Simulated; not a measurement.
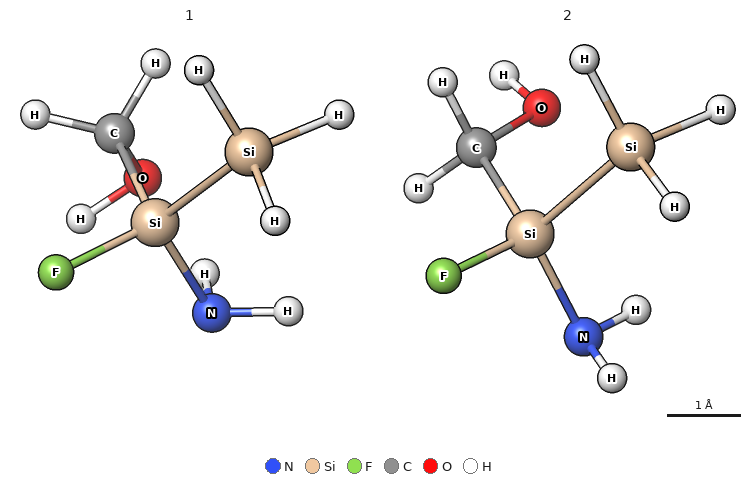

Two geometries of CH8FNOSi2, drawn at one scale. One is the start of a relaxation, the other its converged end. The picture is a ball-and-stick view, seen from a free direction.

Theory: RKS PBE/STO-3G. (no spin polarisation; force threshold 0.02 eV/Å; at most 40 steps)

Question: Which of the two is the end point?

Answer: Structure 1 is the relaxed one. The run prepares the start of a later molecular dynamics calculation, from a guessed geometry. An H atom moves most after the best rigid fit: 2.06 Å. By element the largest moves are H 2.06 Å, O 1.07 Å, N 0.40 Å, Si 0.37 Å, C 0.30 Å, F 0.19 Å. Among the contacts that change: H–Si 1.573 → 1.456 Å, H–N 0.966 → 1.065 Å, H–N 1.020 → 1.094 Å, F–Si 1.586 → 1.656 Å. Among the angles between lasting bonds that change: N–Si–C 113.1° → 97.7°, Si–C–O 117.1° → 107.7°, C–O–H 109.7° → 100.9°. Among other motions, groups turn about C–O by about 85°, C–Si by about 65°, N–Si by about 60°. Over 29 accepted moves (30 points after the start) the energy falls by 28.4 kcal/mol. The largest force component goes from 5.3 to 0.01 eV/Å. The line search rejected the trial step at point 10 of the run, counted from 0.

Limits of the set-up: STO-3G is a minimal basis, so the numbers are rough.

The PBE/STO-3G relaxation behind this (14 atoms in its input) took 2 min of wall time on one thread of Arm Neoverse V1, with a peak memory of 0.17 GiB. Launch command: `dft run input.yaml --threads 1 --pin off --max-ram 2048MiB --backend cpu --events-out ev --progress --plain --runs-dir out`. The host was shared, so the time is rough. The program was a development build.
